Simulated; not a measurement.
# Bands of Bi₂Te₃ quintuple layer bilayer along high-symmetry lines in an electric field

Bi₂Te₃ quintuple layer bilayer, with a = 4.353 Å in the plane. Calculated with the PBE functional (a plane-wave cutoff of 420 eV and 12 × 12 × 1 k-points). The field stands at right angles to the layer. Each panel has its zero at its own valence-band top.

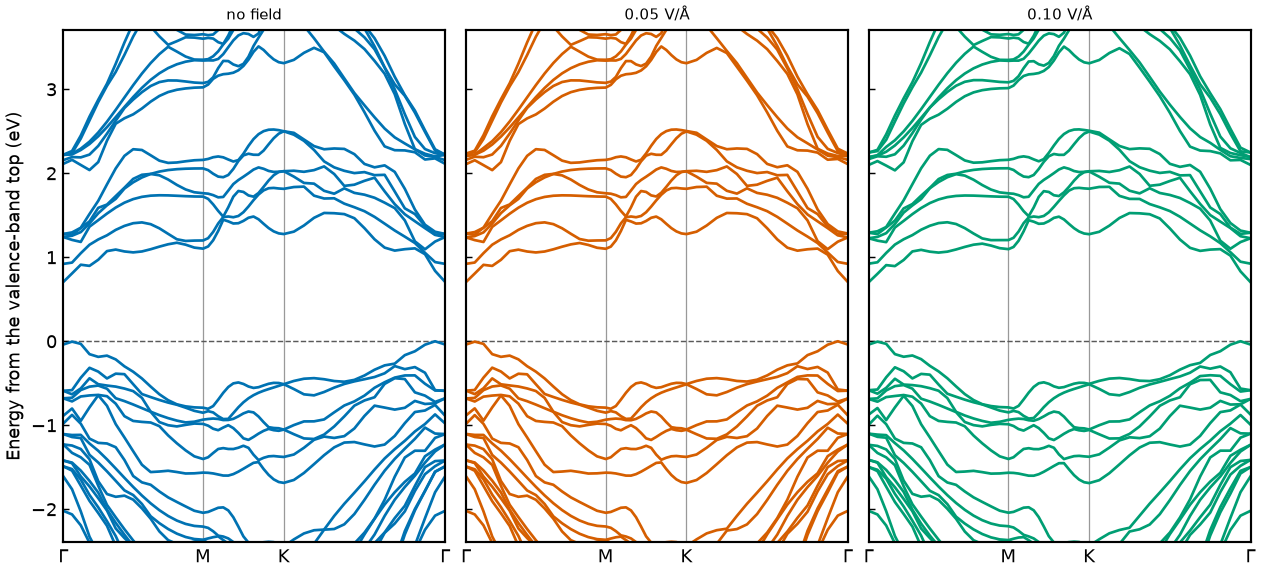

| field | gap on the path (eV) | smallest vertical gap (eV) | valence top | conduction bottom |
| --- | --- | --- | --- | --- |
| no field | 0.71 | 0.74 | between Γ and K (about 6 % of the way from Γ) | Γ |
| 0.05 V/Å | 0.70 | 0.74 | between Γ and K (about 6 % of the way from Γ) | Γ |
| 0.10 V/Å | 0.70 | 0.74 | between Γ and K (about 6 % of the way from Γ) | Γ |

The gap on this path changes by less than 0.01 eV. Spin–orbit coupling is left out.

Run times and hardware (PBE-D3(BJ), Bi2Te3, 10 atoms, k-mesh 12×12×1, cutoff 420 eV), all on 8 threads of Arm Neoverse V2, shared host:

| run | runs | wall time |
| --- | --- | --- |
| SCF, bands and DOS | 1 | 57 s |
| SCF and bands | 2 | 54 to 55 s each |
